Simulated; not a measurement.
# Calculations on GaH5O2

## 1. Relaxation

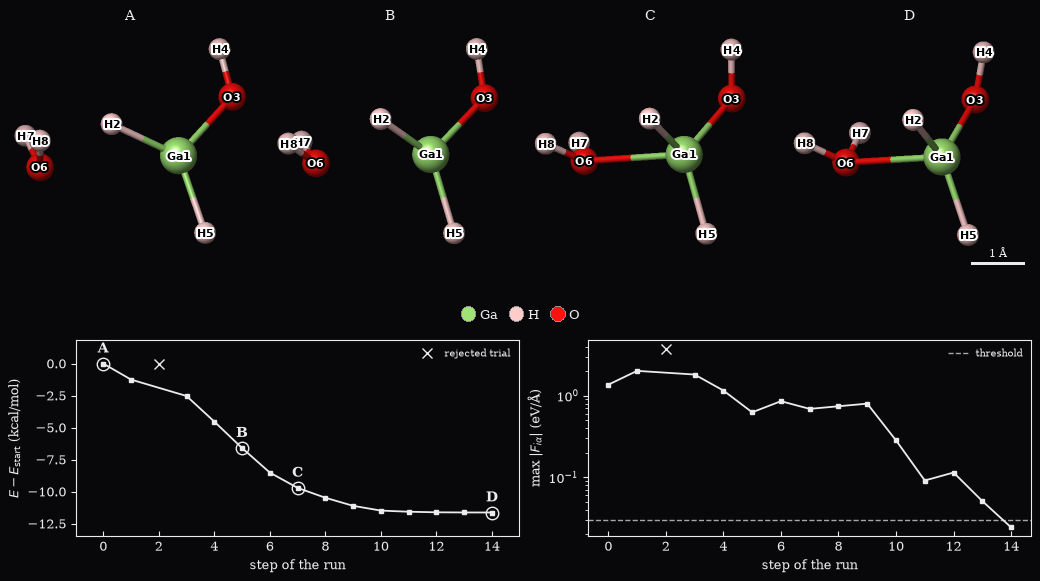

Frames of a relaxation of GaH$_{5}$O$_{2}$, marked on the history of the run. The picture is a ball-and-stick view, seen at a tilt.

The run was meant to prepare an end point of a later path (reaction) calculation, from a guessed geometry; whether the relaxed structure still is that end point isn't judged here.

These are results of RHF/def2-mTZVP, not measurements.

Input file:
```yaml
crystal:
  periodic: [false, false, false]
  atoms:
    - { symbol: Ga, position_ang: [-0.1778, -0.347104, -0.168656] }
    - { symbol: H, position_ang: [-0.07164, -0.407397, 1.401637] }
    - { symbol: O, position_ang: [1.324173, -0.568936, -1.095611] }
    - { symbol: H, position_ang: [2.140517, -0.699441, -0.639267] }
    - { symbol: H, position_ang: [-1.491554, -0.201988, -1.000499] }
    - { symbol: O, position_ang: [0.019515, 2.202382, 1.368639] }
    - { symbol: H, position_ang: [0.835965, 2.669645, 1.487382] }
    - { symbol: H, position_ang: [0.094624, 1.391538, 1.897774] }
basis:
  gaussian: { orbitals: def2-mTZVP }
hamiltonian:
  xc: hf
relax:
  f_tol: 0.03
  max_steps: 50
```

Run as
```bash
dft run input.yaml --threads 1 --pin off --max-ram 2048MiB --backend cpu --events-out ev --progress --plain --runs-dir out
```

Describe the path.

Answer. H7 moves most after the best rigid fit: 1.05 Å. Largest moves by element: H 1.05 Å, O 0.80 Å, Ga 0.32 Å. Some distances before and after: Ga1–O6 2.984 → 2.188 Å, Ga1–O3 1.779 → 1.817 Å, O6–H8 0.971 → 0.948 Å, Ga1–H2 1.575 → 1.585 Å. New bonds form, among them: Ga1–O6 (2.98 → 2.19 Å). Among other motions, groups turn about Ga1–O3 by about 25°. The energy falls by 11.6 kcal/mol in 13 accepted moves (14 points after the start). Largest force component: 1.4 eV/Å at the start, 0.024 eV/Å at the end. The line search rejected the trial step at point 2 of the run, counted from 0. Cost: 58 s on 1 thread of Arm Neoverse N1 (shared host), peak memory 0.19 GiB. From step 0 to 5: H2 moves most (0.38 Å), energy −6.59 kcal/mol. From step 5 to 7: H7 moves most (0.34 Å), energy −3.11 kcal/mol. From step 7 to 14: H7 moves most (0.47 Å), energy −1.92 kcal/mol.

Limits of the set-up: Hartree-Fock leaves out electron correlation.

## 2. Relaxation

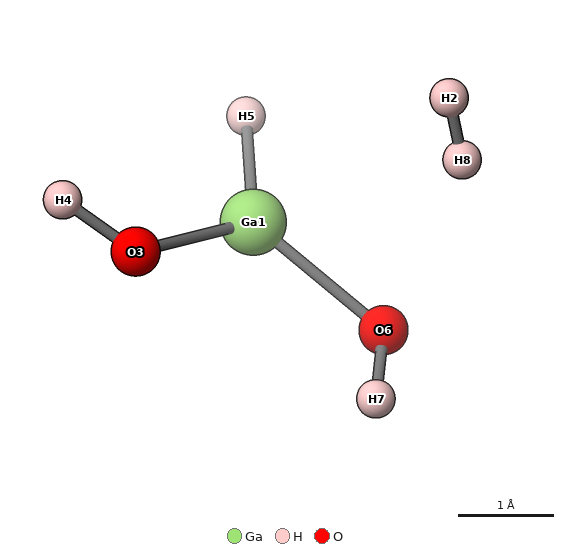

This is the input geometry for a relaxation of GaH$_{5}$O$_{2}$. Style: ball-and-stick. Shown face on.

The run was meant to prepare an end point of a later path (reaction) calculation, from a guessed geometry; whether the relaxed structure still is that end point isn't judged here.

All numbers below come from an electronic-structure code, RHF/def2-mTZVP.

Input
```yaml
crystal:
  periodic: [false, false, false]
  atoms:
    - { symbol: Ga, position_ang: [0.046872, 0.491368, -0.260966] }
    - { symbol: H, position_ang: [-0.246245, -0.239971, 2.398915] }
    - { symbol: O, position_ang: [1.671154, -0.045313, -0.731178] }
    - { symbol: H, position_ang: [1.770271, -0.828451, -1.24728] }
    - { symbol: H, position_ang: [-1.278417, -0.227716, -0.648989] }
    - { symbol: O, position_ang: [0.044548, 1.997503, 0.691175] }
    - { symbol: H, position_ang: [0.873497, 2.440851, 0.783978] }
    - { symbol: H, position_ang: [-0.20788, 0.450429, 2.265745] }
basis:
  gaussian: { orbitals: def2-mTZVP }
hamiltonian:
  xc: hf
relax:
  f_tol: 0.03
  max_steps: 50
output:
  orbitals: {}
```

Run as
```bash
dft run input.yaml --threads 1 --pin off --max-ram 2048MiB --backend cpu --events-out ev --progress --plain --runs-dir out
```

Q: Predict the outcome.

A: The largest move after the best rigid fit is that of H8, 0.77 Å. Largest moves by element: H 0.77 Å, O 0.51 Å, Ga 0.30 Å. Among the contacts that change: H2–H8 0.704 → 0.732 Å, Ga1–O6 1.782 → 1.768 Å. Over 6 geometry steps the energy falls by 3.68 kcal/mol. Largest force component: 1.3 eV/Å at the start, 0.024 eV/Å at the end.

History of the run:

| step | E − E(0), kcal/mol | largest force component, eV/Å |
| --- | --- | --- |
| 0 | 0.00 | 1.3322 |
| 1 | -2.62 | 0.3104 |
| 2 | -3.05 | 0.3625 |
| 3 | -3.34 | 0.4254 |
| 4 | -3.53 | 0.3228 |
| 5 | -3.66 | 0.0742 |
| 6 | -3.68 | 0.0245 |

The structure at the end:

```xyz
8

Ga    0.0551    0.6553   -0.5061
H    -0.1859   -0.6317    2.9076
O     1.6761   -0.0257   -0.7523
H     1.7648   -0.8750   -1.1529
H    -1.2781   -0.0412   -0.9130
O     0.0656    2.2517    0.2547
H     0.9056    2.6197    0.4810
H    -0.3294    0.0856    2.9325
```

The end point in the same view:

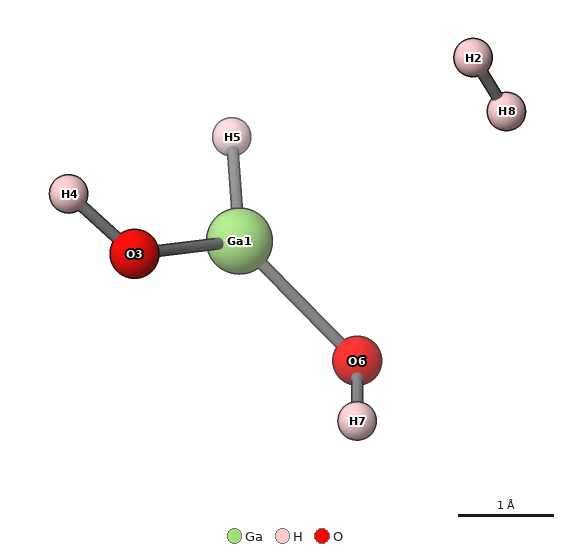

Limits of the set-up: the start holds two separate molecules, 2.2 Å apart at their closest, whose relative position is a soft coordinate and is computed without a dispersion correction; Hartree-Fock leaves out electron correlation.

## 3. Path

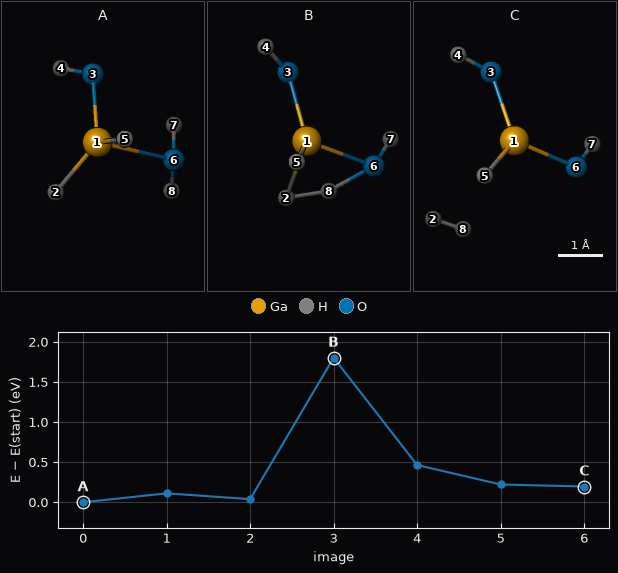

A search for the minimum-energy path of GaH5O2 by the nudged elastic band. Images are numbered from 0 (start) to 6 (end). Frames A to C are images 0, 3, 6. A ball-and-stick model, seen from a free direction.

Level of theory: RHF/def2-mTZVP. Settings: 5 movable images; climbing image; force threshold 0.05 eV/Å; iteration limit 60; starting path through a guess of the saddle point.

Question: What happens along the path, and what is the barrier?

Answer: The path has more than one stage, and so few images may leave a stage unresolved. Breaking: Ga1–H2 (1.59 → 1.88 at the top → 3.66 Å), O6–H8 (0.95 → 1.27 at the top → 3.47 Å). Forming: H2–H8 (3.01 → 1.01 at the top → 0.73 Å). The highest point, image 3, lies 1.80 eV above the start and 1.61 eV above the end; the end is at +0.20 eV relative to the start. The profile has 2 maxima (images 1, 3) with a dip at image 2 (+0.04 eV), so the process runs in steps. The band converged in 18 iterations. The largest component of the band force went from 33 to 0.037 eV/Å. The climbing image converged on the top of the path. Its vibrational analysis gives one imaginary mode (1925i cm⁻¹), as a transition state must have.

Limits of the set-up: Hartree-Fock leaves out electron correlation.

The run took 5.6 min on 1 thread of Arm Neoverse N1 (shared host), peak memory 0.19 GiB.
